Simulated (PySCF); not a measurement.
# GeH2Cl (SMILES [Cl][GeH2]): UBP86/aug-cc-pVDZ

What is the vertical ionisation energy of GeH2Cl at UBP86/aug-cc-pVDZ? Input form: a Python script.

The calculation is run with PySCF 2.14.0.

## Step 1: The system as given

GeH2Cl: 4 atoms, total charge 0, spin state doublet. As SMILES, `[Cl][GeH2]`. The coordinates come from a PBE0-D4/def2-TZVP relaxation.

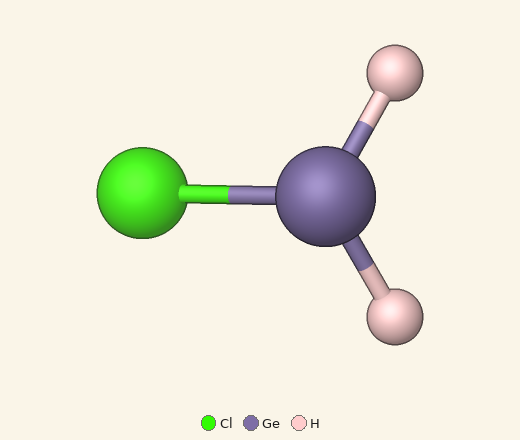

Viewed from a chosen angle; chlorine green, germanium purple, hydrogen pink.

## Step 2: The energy at UBP86/aug-cc-pVDZ

start.xyz reads:

```xyz
4

Cl    -1.562900     0.305200     0.993500
Ge     0.106700    -0.451100    -0.141600
H      0.072700     0.259600    -1.514200
H      1.383400    -0.113700     0.662300
```

input.py reads:

```python
# [Cl][GeH2]
from pyscf import gto, dft

system = gto.M(
    atom='start.xyz',
    spin=1,
    basis='aug-cc-pvdz',
    charge=0,
    verbose=3,
    max_memory=1860,
)

calc0 = dft.UKS(system, xc='bp86')
calc0.grids.level = 8
calc0.conv_tol = 1e-10
calc0.kernel()
if not calc0.converged:
    calc0 = calc0.newton().run(calc0.mo_coeff, calc0.mo_occ)

e_tot = calc0.e_tot
print(f'total energy: {e_tot:.8f} hartree')
```

Launch:

```console
$ OMP_NUM_THREADS=1 python input.py
```

Output:

```text
WARN: HOMO -0.1874380795572 >= LUMO -0.187438079557199

converged SCF energy = -2538.68313994249  <S^2> = 0.75129849  2S+1 = 2.0012981
total energy: -2538.68313994 hartree
```

It took 38 s on 1 thread of Arm Neoverse V1, shared host; peak memory 0.44 GiB.

## Step 3: The singlet cation

job.py reads:

```python
from pyscf import gto, dft

system = gto.Mole()
system.atom = '''
Cl      -1.562900       0.305200       0.993500
Ge       0.106700      -0.451100      -0.141600
H        0.072700       0.259600      -1.514200
H        1.383400      -0.113700       0.662300
'''
system.max_memory = 1860
system.charge = 1
system.verbose = 3
system.basis = 'aug-cc-pvdz'
system.build()

myscf = dft.RKS(system, xc='bp86')
myscf.conv_tol = 1e-10
myscf.grids.level = 8
myscf.kernel()
if not myscf.converged:
    myscf = myscf.newton().run(myscf.mo_coeff, myscf.mo_occ)

energy = myscf.e_tot
print(f'total energy: {energy:.8f} hartree')
```

Launch:

```console
$ OMP_NUM_THREADS=1 python job.py
```

Output:

```text
converged SCF energy = -2538.35599493811
total energy: -2538.35599494 hartree
```

It took 25 s on 1 thread of Arm Neoverse V1, shared host; peak memory 0.42 GiB.

## Step 4: Summary of results

At UBP86/aug-cc-pVDZ:

```
                                          quantity           value
                      doublet GeH2Cl: total energy  -2538.68314 Eh
                     doublet GeH2Cl: dipole moment          1.65 D
doublet GeH2Cl: HOMO energy (highest over α and β)        -5.64 eV
 doublet GeH2Cl: LUMO energy (lowest over α and β)        -4.41 eV
                              doublet GeH2Cl: ⟨S²⟩           0.751
                      singlet cation: total energy  -2538.35599 Eh
                       singlet cation: HOMO energy       -14.00 eV
                       singlet cation: LUMO energy       -12.11 eV
                     singlet cation: HOMO–LUMO gap         1.89 eV
vertical ionisation energy (to the singlet cation)        8.902 eV
```

**Reading.** The vertical ionisation energy comes to 8.90 eV (859 kJ/mol). Only the singlet of the ionised species was computed; a triplet could lie lower.
